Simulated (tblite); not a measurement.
**C₃H₄F₂O: geometry relaxation (part 2 of 3)**

Continued. System: C₃H₄F₂O. Method: GFN2-xTB geometry optimisation, gas phase (tblite 0.8.0). 

Geometry of the input (Å):
```
C  -1.0863  -0.0265  0.3269
C  0.1056  -0.2697  -0.5549
F  0.3176  -1.6412  -0.5804
C  1.3052  0.3959  0.0462
O  2.2774  -0.2868  0.3803
F  1.2791  1.7462  0.2333
H  -2.0306  0.1438  -0.2391
H  -0.8593  0.8108  1.0294
H  -1.2428  -0.9712  0.9163
H  -0.0571  0.1034  -1.5807
```

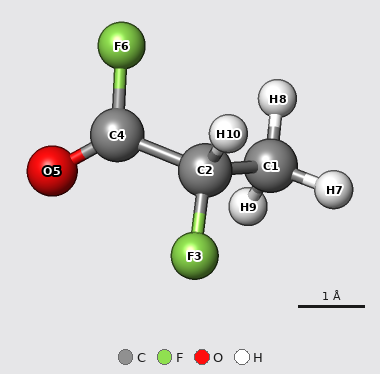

Fig. 1: The geometry at step 35 of the log (ball-and-stick view, seen at a tilt; atoms are numbered from 1 in the order of the input).

Trajectory as extended XYZ, continued
```
10
Properties=species:S:1:pos:R:3:forces:R:3 step=22 energy=-598.17874
C    -1.1150   -0.0414    0.3531   -0.0640  -0.0270   0.1920
C     0.1080   -0.2618   -0.5384   -0.0580   0.0190   0.0050
F     0.2563   -1.6020   -0.7886    0.0450   0.0630  -0.1170
C     1.3834    0.2725    0.0793   -0.1010   0.0360   0.1070
O     2.3552   -0.2519    0.4755   -0.1130  -0.0940  -0.0710
F     1.2798    1.6367    0.1396   -0.0090   0.0310  -0.0020
H    -2.0485   -0.0323   -0.2141    0.2880   0.0540  -0.0300
H    -1.0086    0.8884    0.9044   -0.1020   0.0630  -0.0630
H    -1.1771   -0.8600    1.0652    0.0670  -0.0340   0.0870
H    -0.0245    0.2564   -1.4986    0.0470  -0.1100  -0.1070
10
Properties=species:S:1:pos:R:3:forces:R:3 step=23 energy=-598.18536
C    -1.1164   -0.0433    0.3548   -0.0470  -0.0040   0.2030
C     0.1050   -0.2534   -0.5424   -0.0890   0.0340   0.0470
F     0.2476   -1.5873   -0.8200    0.0310   0.0080  -0.0990
C     1.3812    0.2622    0.0848   -0.0560   0.1010   0.1150
O     2.3431   -0.2685    0.4936   -0.0390  -0.2530  -0.0390
F     1.3074    1.6261    0.1380   -0.1020   0.1480  -0.0220
H    -2.0558   -0.0876   -0.2025    0.3120   0.0490  -0.0380
H    -1.0406    0.9143    0.8675   -0.0780  -0.0370  -0.0840
H    -1.1394   -0.8403    1.0944    0.0480   0.0170   0.0870
H    -0.0234    0.2824   -1.4907    0.0180  -0.0630  -0.1700
10
Properties=species:S:1:pos:R:3:forces:R:3 step=24 energy=-598.19333
C    -1.1169   -0.0445    0.3607    0.0330   0.0170   0.1200
C     0.1002   -0.2458   -0.5455   -0.0720   0.0590   0.0710
F     0.2439   -1.5734   -0.8472    0.0030  -0.0480  -0.0490
C     1.3755    0.2559    0.0905    0.0050   0.1370   0.0800
O     2.3277   -0.2855    0.5059    0.0400  -0.3620   0.0160
F     1.3306    1.6192    0.1387   -0.1790   0.2210  -0.0340
H    -2.0529   -0.1287   -0.1922    0.2070   0.0130  -0.0640
H    -1.0705    0.9348    0.8368   -0.0270  -0.1080  -0.0560
H    -1.1068   -0.8244    1.1184    0.0160   0.0580   0.1060
H    -0.0221    0.2971   -1.4885   -0.0270   0.0120  -0.1880
10
Properties=species:S:1:pos:R:3:forces:R:3 step=25 energy=-598.20029
C    -1.1168   -0.0463    0.3675   -0.0170   0.0040   0.0650
C     0.0938   -0.2330   -0.5493   -0.0030   0.0680   0.0140
F     0.2356   -1.5550   -0.8822   -0.0140  -0.0210   0.0120
C     1.3711    0.2489    0.1003    0.0970   0.0940   0.0230
O     2.3069   -0.3161    0.5242   -0.0320  -0.2870   0.0200
F     1.3605    1.6143    0.1386   -0.1900   0.1480  -0.0210
H    -2.0522   -0.1912   -0.1808    0.2680   0.0120   0.0350
H    -1.1075    0.9620    0.7920   -0.0100  -0.2790  -0.0400
H    -1.0606   -0.8022    1.1545   -0.0400   0.2320  -0.0020
H    -0.0218    0.3233   -1.4874   -0.0590   0.0300  -0.1060
10
Properties=species:S:1:pos:R:3:forces:R:3 step=26 energy=-598.20061
C    -1.1137   -0.0452    0.3784    0.2830  -0.0320  -0.2570
C     0.0881   -0.2282   -0.5503    0.1220   0.0850  -0.0100
F     0.2473   -1.5499   -0.8786   -0.0500  -0.0810   0.0870
C     1.3614    0.2585    0.1030    0.1460  -0.0290  -0.0880
O     2.2877   -0.3313    0.5157   -0.0080  -0.0940   0.0720
F     1.3595    1.6239    0.1473   -0.1440   0.0270   0.0150
H    -2.0265   -0.1756   -0.1790   -0.2780  -0.1340  -0.1630
H    -1.1138    0.9539    0.7946    0.0740   0.0600   0.1570
H    -1.0570   -0.8024    1.1512   -0.0310   0.0500   0.2000
H    -0.0241    0.3009   -1.5048   -0.1120   0.1480  -0.0110
10
Properties=species:S:1:pos:R:3:forces:R:3 step=27 energy=-598.20848
C    -1.1141   -0.0466    0.3733    0.0690  -0.0230  -0.0970
C     0.0905   -0.2252   -0.5514    0.0750   0.0360  -0.0410
F     0.2379   -1.5482   -0.8871   -0.0200   0.0110   0.0540
C     1.3677    0.2535    0.1045    0.0900  -0.0320  -0.0620
O     2.2904   -0.3372    0.5254   -0.0770  -0.0440   0.0240
F     1.3652    1.6207    0.1432   -0.1050  -0.0170   0.0240
H    -2.0392   -0.2024   -0.1781    0.0680  -0.0440  -0.0050
H    -1.1180    0.9623    0.7815    0.0150  -0.1200   0.0590
H    -1.0467   -0.7938    1.1638   -0.0410   0.1770   0.0440
H    -0.0249    0.3215   -1.4976   -0.0740   0.0570   0.0000
10
Properties=species:S:1:pos:R:3:forces:R:3 step=28 energy=-598.21066
C    -1.1130   -0.0474    0.3713    0.0330  -0.0050  -0.0380
C     0.0921   -0.2238   -0.5522    0.0450   0.0080  -0.0610
F     0.2353   -1.5477   -0.8889   -0.0050   0.0400   0.0380
C     1.3702    0.2524    0.1042    0.0350  -0.0360  -0.0590
O     2.2897   -0.3409    0.5281   -0.0710  -0.0060   0.0170
F     1.3644    1.6205    0.1424   -0.0660  -0.0450   0.0340
H    -2.0398   -0.2097   -0.1782    0.1150  -0.0280   0.0100
H    -1.1193    0.9623    0.7789    0.0030  -0.1200   0.0340
H    -1.0446   -0.7885    1.1682   -0.0320   0.1670   0.0140
H    -0.0262    0.3275   -1.4962   -0.0570   0.0250   0.0110
10
Properties=species:S:1:pos:R:3:forces:R:3 step=29 energy=-598.21450
C    -1.1092   -0.0490    0.3687   -0.0290   0.0330   0.0470
C     0.0944   -0.2178   -0.5565   -0.0080  -0.0370  -0.0660
F     0.2299   -1.5415   -0.8989    0.0200   0.0520   0.0050
C     1.3730    0.2490    0.1038   -0.0260  -0.0580  -0.0350
O     2.2806   -0.3560    0.5374   -0.0710   0.0950  -0.0050
F     1.3682    1.6182    0.1432    0.0090  -0.1020   0.0520
H    -2.0360   -0.2365   -0.1753    0.1550  -0.0100   0.0290
H    -1.1309    0.9648    0.7656   -0.0050  -0.0910  -0.0030
H    -1.0307   -0.7691    1.1843   -0.0120   0.1250  -0.0390
H    -0.0305    0.3426   -1.4948   -0.0330  -0.0080   0.0160
10
Properties=species:S:1:pos:R:3:forces:R:3 step=30 energy=-598.21705
C    -1.1057   -0.0498    0.3684   -0.0480   0.0520   0.0740
C     0.0954   -0.2135   -0.5604   -0.0390  -0.0500  -0.0580
F     0.2262   -1.5350   -0.9104    0.0250   0.0340  -0.0130
C     1.3732    0.2448    0.1031   -0.0540  -0.0470  -0.0110
O     2.2714   -0.3673    0.5454   -0.0310   0.1080  -0.0040
F     1.3725    1.6139    0.1444    0.0410  -0.0970   0.0570
H    -2.0287   -0.2599   -0.1720    0.1250  -0.0110   0.0280
H    -1.1438    0.9674    0.7531    0.0040  -0.0480  -0.0230
H    -1.0178   -0.7506    1.1990    0.0040   0.0740  -0.0570
H    -0.0337    0.3548   -1.4932   -0.0270  -0.0160   0.0070
10
Properties=species:S:1:pos:R:3:forces:R:3 step=31 energy=-598.21953
C    -1.1018   -0.0499    0.3703   -0.0670   0.0440   0.0630
C     0.0941   -0.2065   -0.5668   -0.0440  -0.0380  -0.0170
F     0.2220   -1.5234   -0.9304    0.0120  -0.0110  -0.0240
C     1.3707    0.2382    0.1032   -0.0050  -0.0430   0.0380
O     2.2556   -0.3845    0.5582   -0.0260   0.1080  -0.0180
F     1.3851    1.6062    0.1480    0.0400  -0.0670   0.0480
H    -2.0185   -0.2985   -0.1646    0.1000  -0.0060   0.0570
H    -1.1667    0.9750    0.7301    0.0190  -0.0400  -0.0400
H    -0.9932   -0.7237    1.2211    0.0020   0.0560  -0.0950
H    -0.0384    0.3718   -1.4917   -0.0310  -0.0030  -0.0120
10
Properties=species:S:1:pos:R:3:forces:R:3 step=32 energy=-598.22055
C    -1.0998   -0.0488    0.3717   -0.0100   0.0190  -0.0040
C     0.0931   -0.2054   -0.5698   -0.0360  -0.0100   0.0070
F     0.2214   -1.5197   -0.9383   -0.0080  -0.0410  -0.0280
C     1.3684    0.2346    0.1021   -0.0300   0.0190   0.0400
O     2.2492   -0.3876    0.5625    0.0670  -0.0070   0.0190
F     1.3887    1.6007    0.1511    0.0130   0.0130   0.0290
H    -2.0099   -0.3111   -0.1610   -0.0130  -0.0260   0.0180
H    -1.1752    0.9752    0.7230    0.0280   0.0570  -0.0310
H    -0.9857   -0.7103    1.2272    0.0220  -0.0270  -0.0220
H    -0.0414    0.3770   -1.4911   -0.0330   0.0040  -0.0290
10
Properties=species:S:1:pos:R:3:forces:R:3 step=33 energy=-598.22106
C    -1.0992   -0.0483    0.3735   -0.0320   0.0070  -0.0070
C     0.0904   -0.1999   -0.5739   -0.0050   0.0010   0.0170
F     0.2184   -1.5115   -0.9540   -0.0240  -0.0280  -0.0130
C     1.3661    0.2303    0.1045    0.0450  -0.0050   0.0620
O     2.2382   -0.4003    0.5724    0.0060   0.0140  -0.0120
F     1.4025    1.5957    0.1544   -0.0120   0.0120   0.0180
H    -2.0060   -0.3418   -0.1531    0.0360   0.0030   0.0760
H    -1.1925    0.9844    0.7028    0.0290  -0.0440  -0.0440
H    -0.9642   -0.6934    1.2417   -0.0110   0.0350  -0.0810
H    -0.0447    0.3894   -1.4908   -0.0320   0.0040  -0.0160
10
Properties=species:S:1:pos:R:3:forces:R:3 step=34 energy=-598.22143
C    -1.1001   -0.0478    0.3726   -0.0010  -0.0050  -0.0170
C     0.0904   -0.2011   -0.5731    0.0010   0.0010   0.0140
F     0.2196   -1.5140   -0.9491   -0.0220  -0.0200  -0.0140
C     1.3666    0.2319    0.1046    0.0240  -0.0030   0.0440
O     2.2412   -0.3970    0.5699    0.0100   0.0070  -0.0070
F     1.4004    1.5974    0.1550   -0.0160   0.0090   0.0170
H    -2.0081   -0.3341   -0.1535    0.0110  -0.0030   0.0440
H    -1.1873    0.9822    0.7072    0.0210  -0.0020  -0.0310
H    -0.9689   -0.6982    1.2358   -0.0030   0.0140  -0.0380
H    -0.0450    0.3855   -1.4919   -0.0250   0.0020  -0.0120
10
Properties=species:S:1:pos:R:3:forces:R:3 step=35 energy=-598.22173
C    -1.1005   -0.0475    0.3717    0.0240  -0.0050  -0.0130
C     0.0901   -0.2011   -0.5732    0.0110   0.0010  -0.0040
F     0.2188   -1.5147   -0.9497   -0.0190   0.0090  -0.0070
C     1.3670    0.2317    0.1059   -0.0060   0.0030   0.0120
O     2.2417   -0.3969    0.5705    0.0180  -0.0090   0.0020
F     1.4014    1.5973    0.1564   -0.0230   0.0070   0.0160
H    -2.0087   -0.3362   -0.1511   -0.0080   0.0000   0.0190
H    -1.1867    0.9826    0.7051    0.0120   0.0090  -0.0260
H    -0.9677   -0.6970    1.2340    0.0000  -0.0010  -0.0020
H    -0.0465    0.3863   -1.4922   -0.0100  -0.0130   0.0040
10
Properties=species:S:1:pos:R:3:forces:R:3 step=36 energy=-598.22188
C    -1.1001   -0.0472    0.3711    0.0240  -0.0090  -0.0080
C     0.0899   -0.2000   -0.5744    0.0160   0.0010  -0.0030
F     0.2174   -1.5133   -0.9526   -0.0150   0.0150  -0.0070
C     1.3670    0.2308    0.1072   -0.0100   0.0010  -0.0040
O     2.2401   -0.3995    0.5727    0.0080  -0.0060  -0.0010
F     1.4037    1.5964    0.1583   -0.0260   0.0010   0.0150
H    -2.0081   -0.3430   -0.1478   -0.0070   0.0080   0.0100
H    -1.1890    0.9840    0.6999    0.0050   0.0120  -0.0230
H    -0.9634   -0.6925    1.2354    0.0010  -0.0050   0.0130
H    -0.0485    0.3889   -1.4923    0.0030  -0.0170   0.0080
10
Properties=species:S:1:pos:R:3:forces:R:3 step=37 energy=-598.22200
C    -1.0992   -0.0473    0.3708    0.0160   0.0030   0.0050
C     0.0900   -0.1990   -0.5753    0.0110  -0.0040  -0.0100
F     0.2152   -1.5116   -0.9572   -0.0080   0.0200  -0.0030
C     1.3669    0.2294    0.1084   -0.0150   0.0040  -0.0200
O     2.2385   -0.4021    0.5752    0.0080  -0.0070   0.0010
F     1.4051    1.5950    0.1597   -0.0250  -0.0020   0.0180
H    -2.0065   -0.3505   -0.1448   -0.0090   0.0100   0.0040
H    -1.1923    0.9857    0.6937    0.0040   0.0010  -0.0230
H    -0.9590   -0.6872    1.2385    0.0040  -0.0060   0.0170
H    -0.0499    0.3923   -1.4916    0.0130  -0.0190   0.0110
10
Properties=species:S:1:pos:R:3:forces:R:3 step=38 energy=-598.22210
C    -1.0979   -0.0473    0.3708    0.0010   0.0010   0.0100
C     0.0903   -0.1982   -0.5763    0.0020  -0.0060  -0.0030
F     0.2133   -1.5097   -0.9612    0.0000   0.0070  -0.0040
C     1.3667    0.2282    0.1092   -0.0040  -0.0010  -0.0210
O     2.2370   -0.4045    0.5771   -0.0030   0.0030  -0.0050
F     1.4055    1.5938    0.1614   -0.0200  -0.0050   0.0200
H    -2.0049   -0.3564   -0.1421   -0.0060   0.0110   0.0020
H    -1.1950    0.9870    0.6882    0.0050   0.0020  -0.0170
H    -0.9552   -0.6827    1.2415    0.0070  -0.0030   0.0150
H    -0.0509    0.3945   -1.4910    0.0180  -0.0100   0.0030
10
Properties=species:S:1:pos:R:3:forces:R:3 step=39 energy=-598.22219
C    -1.0969   -0.0474    0.3711   -0.0080   0.0060   0.0110
C     0.0908   -0.1984   -0.5765   -0.0090  -0.0080  -0.0040
F     0.2117   -1.5089   -0.9640    0.0070  -0.0070  -0.0010
C     1.3667    0.2273    0.1094    0.0000  -0.0010  -0.0200
O     2.2370   -0.4050    0.5777   -0.0020   0.0050  -0.0050
F     1.4039    1.5930    0.1624   -0.0150  -0.0040   0.0230
H    -2.0037   -0.3583   -0.1407   -0.0110   0.0050  -0.0030
H    -1.1958    0.9877    0.6848    0.0080   0.0040  -0.0080
H    -0.9541   -0.6807    1.2434    0.0110   0.0010   0.0130
H    -0.0507    0.3953   -1.4901    0.0170   0.0000  -0.0050
10
Properties=species:S:1:pos:R:3:forces:R:3 step=40 energy=-598.22227
C    -1.0964   -0.0475    0.3714   -0.0130   0.0000   0.0040
C     0.0911   -0.1989   -0.5765   -0.0140  -0.0070  -0.0010
F     0.2110   -1.5089   -0.9650    0.0120  -0.0220   0.0000
C     1.3667    0.2271    0.1091    0.0050  -0.0040  -0.0070
O     2.2377   -0.4045    0.5773   -0.0040   0.0080  -0.0100
F     1.4017    1.5928    0.1637   -0.0110  -0.0040   0.0220
H    -2.0036   -0.3575   -0.1401   -0.0100   0.0000  -0.0060
H    -1.1951    0.9879    0.6833    0.0100   0.0130   0.0030
H    -0.9541   -0.6806    1.2440    0.0120   0.0060   0.0100
H    -0.0500    0.3947   -1.4897    0.0120   0.0100  -0.0140
10
Properties=species:S:1:pos:R:3:forces:R:3 step=41 energy=-598.22237
C    -1.0961   -0.0475    0.3717   -0.0110  -0.0020  -0.0040
C     0.0913   -0.2000   -0.5764   -0.0150  -0.0050  -0.0030
F     0.2107   -1.5097   -0.9652    0.0140  -0.0280   0.0020
C     1.3667    0.2270    0.1085    0.0010  -0.0050   0.0070
O     2.2390   -0.4031    0.5762    0.0010   0.0050  -0.0130
F     1.3984    1.5928    0.1656   -0.0080  -0.0020   0.0190
H    -2.0042   -0.3549   -0.1398   -0.0090  -0.0070  -0.0090
H    -1.1932    0.9881    0.6826    0.0120   0.0180   0.0130
H    -0.9550   -0.6814    1.2440    0.0120   0.0110   0.0080
H    -0.0487    0.3934   -1.4897    0.0050   0.0150  -0.0200
10
Properties=species:S:1:pos:R:3:forces:R:3 step=42 energy=-598.22250
C    -1.0959   -0.0474    0.3717   -0.0040  -0.0030  -0.0140
C     0.0912   -0.2015   -0.5767   -0.0090  -0.0020  -0.0040
F     0.2108   -1.5112   -0.9647    0.0140  -0.0300   0.0040
C     1.3667    0.2271    0.1076   -0.0100  -0.0060   0.0250
O     2.2406   -0.4014    0.5743    0.0050   0.0010  -0.0180
F     1.3940    1.5929    0.1692   -0.0070  -0.0030   0.0120
H    -2.0055   -0.3515   -0.1391   -0.0060  -0.0130  -0.0110
H    -1.1901    0.9884    0.6820    0.0110   0.0230   0.0230
H    -0.9556   -0.6823    1.2436    0.0100   0.0170   0.0060
H    -0.0473    0.3915   -1.4904   -0.0040   0.0160  -0.0220
10
Properties=species:S:1:pos:R:3:forces:R:3 step=43 energy=-598.22268
C    -1.0957   -0.0471    0.3714    0.0070   0.0010  -0.0220
C     0.0911   -0.2034   -0.5776    0.0010   0.0020  -0.0060
F     0.2114   -1.5136   -0.9639    0.0110  -0.0190   0.0060
C     1.3663    0.2271    0.1067   -0.0270  -0.0040   0.0390
O     2.2422   -0.3997    0.5716    0.0150  -0.0060  -0.0220
F     1.3880    1.5929    0.1752   -0.0080  -0.0060   0.0040
H    -2.0072   -0.3477   -0.1379   -0.0020  -0.0180  -0.0140
H    -1.1859    0.9892    0.6810    0.0070   0.0240   0.0290
H    -0.9554   -0.6822    1.2432    0.0070   0.0180   0.0030
H    -0.0458    0.3892   -1.4922   -0.0120   0.0080  -0.0180
10
Properties=species:S:1:pos:R:3:forces:R:3 step=44 energy=-598.22289
C    -1.0951   -0.0465    0.3706    0.0170   0.0070  -0.0230
C     0.0908   -0.2052   -0.5795    0.0130   0.0060  -0.0040
F     0.2125   -1.5165   -0.9629    0.0050  -0.0010   0.0060
C     1.3652    0.2270    0.1062   -0.0420   0.0000   0.0410
O     2.2433   -0.3986    0.5683    0.0240  -0.0140  -0.0230
F     1.3811    1.5925    0.1836   -0.0090  -0.0090  -0.0040
H    -2.0088   -0.3449   -0.1361    0.0020  -0.0210  -0.0160
H    -1.1811    0.9905    0.6795    0.0010   0.0220   0.0280
H    -0.9539   -0.6804    1.2432    0.0030   0.0150   0.0000
H    -0.0450    0.3866   -1.4953   -0.0150  -0.0050  -0.0060
10
Properties=species:S:1:pos:R:3:forces:R:3 step=45 energy=-598.22310
C    -1.0942   -0.0456    0.3695    0.0180   0.0150  -0.0150
C     0.0906   -0.2065   -0.5817    0.0170   0.0060   0.0010
F     0.2138   -1.5188   -0.9623   -0.0010   0.0160   0.0060
C     1.3636    0.2266    0.1065   -0.0410   0.0030   0.0260
O     2.2438   -0.3985    0.5649    0.0290  -0.0170  -0.0180
F     1.3746    1.5918    0.1919   -0.0090  -0.0110  -0.0060
H    -2.0095   -0.3437   -0.1343    0.0040  -0.0190  -0.0170
H    -1.1773    0.9920    0.6780   -0.0050   0.0170   0.0180
H    -0.9517   -0.6771    1.2436    0.0010   0.0080  -0.0040
H    -0.0448    0.3845   -1.4987   -0.0110  -0.0180   0.0090
10
Properties=species:S:1:pos:R:3:forces:R:3 step=46 energy=-598.22324
C    -1.0933   -0.0448    0.3686    0.0090   0.0170  -0.0050
C     0.0907   -0.2071   -0.5831    0.0110   0.0040   0.0070
F     0.2146   -1.5199   -0.9620   -0.0050   0.0210   0.0050
C     1.3620    0.2262    0.1074   -0.0230   0.0030   0.0040
O     2.2442   -0.3988    0.5624    0.0240  -0.0140  -0.0120
F     1.3701    1.5909    0.1972   -0.0080  -0.0070  -0.0010
H    -2.0093   -0.3436   -0.1336    0.0040  -0.0140  -0.0150
H    -1.1751    0.9932    0.6774   -0.0090   0.0120   0.0060
H    -0.9501   -0.6744    1.2441    0.0010   0.0010  -0.0080
H    -0.0451    0.3829   -1.5009   -0.0050  -0.0220   0.0180
10
Properties=species:S:1:pos:R:3:forces:R:3 step=47 energy=-598.22332
C    -1.0927   -0.0441    0.3682   -0.0030   0.0140   0.0030
C     0.0910   -0.2075   -0.5833    0.0020   0.0010   0.0110
F     0.2149   -1.5203   -0.9617   -0.0060   0.0140   0.0050
C     1.3611    0.2258    0.1082    0.0010   0.0010  -0.0110
O     2.2451   -0.3986    0.5606    0.0150  -0.0080  -0.0080
F     1.3675    1.5904    0.1991   -0.0050  -0.0020   0.0060
H    -2.0088   -0.3431   -0.1339    0.0050  -0.0090  -0.0120
H    -1.1739    0.9938    0.6778   -0.0100   0.0070  -0.0020
H    -0.9500   -0.6734    1.2440    0.0010  -0.0020  -0.0080
H    -0.0452    0.3816   -1.5015   -0.0010  -0.0160   0.0170
```

The GFN2-xTB geometry optimisation behind this (10 atoms in its input) took 0.24 s (wall time) on one thread of Arm Neoverse V1, with a peak memory of 0.18 GiB. The host was shared with other jobs.
